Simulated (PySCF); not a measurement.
# N2H3 (hydrazinyl radical) at 6 levels

Aim: a comparison of 6 runs (U-r2SCAN/STO-3G, U-wB97X-V/STO-3G, UB2PLYP/STO-3G, UB3LYP/STO-3G, UM06-2X/STO-3G, UPBE/STO-3G) of N2H3 (hydrazinyl radical). The job is set up through a Python script.

Program for the calculation: PySCF 2.14.0.

7 further runs of the same task are left out: 7 set aside as unsound or not needed.

## (1) The structure to begin with

N2H3 has 5 atoms, charge 0, and is taken as a doublet. As SMILES, `[NH]N`. One bond was lengthened or shortened from a relaxed shape.

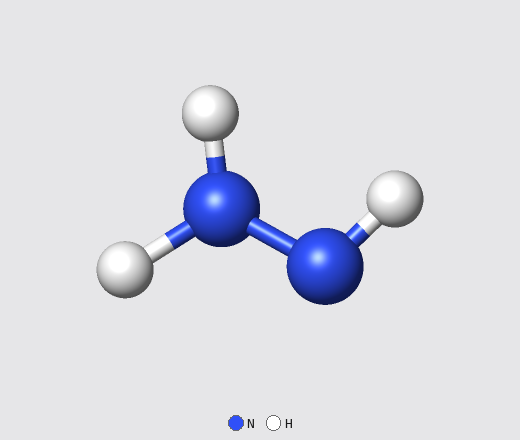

Viewed from a chosen angle; nitrogen blue, hydrogen white.

## (2) The energy at U-r2SCAN/STO-3G (run 1)

Contents of job.py:

```python
from pyscf import gto, dft

system = gto.M(
    atom='''
N       -0.007171      -0.889377       0.508347
N        0.051769       0.164283      -0.314143
H        0.940269      -1.022777       0.865577
H       -1.030950       0.592300      -0.640030
H        0.767789       0.870253      -0.202523
''',
    charge=0,
    basis='sto-3g',
    verbose=3,
    max_memory=1860,
    spin=1,
)

myscf = dft.UKS(system, xc='r2scan')
myscf.grids.level = 5
myscf.conv_tol = 1e-10
myscf.kernel()
if not myscf.converged:
    myscf = myscf.newton().run(myscf.mo_coeff, myscf.mo_occ)

e_tot = myscf.e_tot
print('E = %.10f Eh' % e_tot)
```

On the command line:

```console
$ OMP_NUM_THREADS=1 python job.py
```

What it wrote:

```text
WARN: HOMO -0.100684571582489 >= LUMO -0.100684571582492

converged SCF energy = -109.680752745542  <S^2> = 0.75161177  2S+1 = 2.0016111
E = -109.6807527455 Eh
```

Wall time 4.8 s (1 thread of Arm Neoverse V1, shared host); peak memory 0.19 GiB.

## (3) A single-point energy at U-wB97X-V/STO-3G (run 2)

Contents of input.xyz:

```xyz
5

N     -0.007171    -0.889377     0.508347
N      0.051769     0.164283    -0.314143
H      0.940269    -1.022777     0.865577
H     -1.030950     0.592300    -0.640030
H      0.767789     0.870253    -0.202523
```

Contents of calc.py:

```python
from pyscf import gto, dft

system = gto.M(
    atom='input.xyz',
    basis='sto-3g',
    verbose=3,
    max_memory=1860,
    spin=1,
)

mf = dft.UKS(system)
mf.xc = 'wb97x-v'
mf.grids.level = 5
mf.conv_tol = 1e-10
mf.nlcgrids.level = 1
mf.kernel()
if not mf.converged:
    mf = mf.newton().run(mf.mo_coeff, mf.mo_occ)

energy = mf.e_tot
print('Final energy', energy)
```

On the command line:

```console
$ OMP_NUM_THREADS=1 python calc.py
```

What it wrote:

```text
WARN: HOMO -0.0604477798693415 >= LUMO -0.0604477798693429

converged SCF energy = -109.705433623365  <S^2> = 0.75153662  2S+1 = 2.001536
Final energy -109.70543362336505
```

It took 17 s on 1 thread of Arm Neoverse V1, shared host; peak memory 0.18 GiB.

Runs 3 to 5 aren't shown in full; the table further down has their settings and results.

## (4) The energy at UPBE/STO-3G (run 6)

Contents of run.py:

```python
from pyscf import gto, dft

system = gto.M(
    atom='''
N     -0.007171    -0.889377     0.508347
N      0.051769     0.164283    -0.314143
H      0.940269    -1.022777     0.865577
H     -1.030950     0.592300    -0.640030
H      0.767789     0.870253    -0.202523
''',
    spin=1,
    max_memory=1860,
    basis='sto-3g',
    charge=0,
    verbose=3,
)

mf = dft.UKS(system)
mf.xc = 'pbe'
mf.conv_tol = 1e-10
mf.grids.level = 5
mf.kernel()
if not mf.converged:
    mf = mf.newton().run(mf.mo_coeff, mf.mo_occ)

e_tot = mf.e_tot
print('Final energy', e_tot)
```

On the command line:

```console
$ OMP_NUM_THREADS=1 python run.py
```

What it wrote:

```text
converged SCF energy = -109.596003018651  <S^2> = 0.75093425  2S+1 = 2.000934
Final energy -109.59600301865137
```

Wall time 3.3 s (1 thread of Arm Neoverse V1, shared host); peak memory 0.18 GiB.

## (5) All runs side by side

```csv
run,level,nlc grid,frozen core orbitals,energy (Eh),dipole moment (D),HOMO energy (eV),LUMO energy (eV),wall time
1,U-r2SCAN/STO-3G,–,–,-109.680753,2.44,-0.89,2.12,4.8 s
2,U-wB97X-V/STO-3G,1,–,-109.705434,2.44,-4.83,5.70,17 s
3,UB2PLYP/STO-3G,–,2,-109.550540,2.35,-4.32,5.32,3.6 s
4,UB3LYP/STO-3G,–,–,-109.722971,2.44,-2.04,2.75,3.6 s
5,UM06-2X/STO-3G,–,–,-109.714163,2.46,-3.87,4.24,5.1 s
6,UPBE/STO-3G,–,–,-109.596003,2.47,-0.30,1.72,3.3 s
```

## (6) Summary of results

| quantity | value |
| --- | --- |
| run 6: total energy | -109.59600 Eh |
| run 6: dipole moment | 2.47 D |
| run 6: HOMO energy (highest over α and β) | -0.30 eV |
| run 6: LUMO energy (lowest over α and β) | 1.72 eV |
| run 6: ⟨S²⟩ | 0.751 |

**Reading.** The dipole moment (its size) runs from 2.35 D (UB2PLYP/STO-3G) to 2.47 D (UPBE/STO-3G). A double hybrid's value is that of its SCF part. Totals of different functionals can't be ranked against each other. In runs 1, 2, 3, 4, 5, 6 the basis is minimal, so the values are rough. All runs together took 38 s, the longest 17 s.
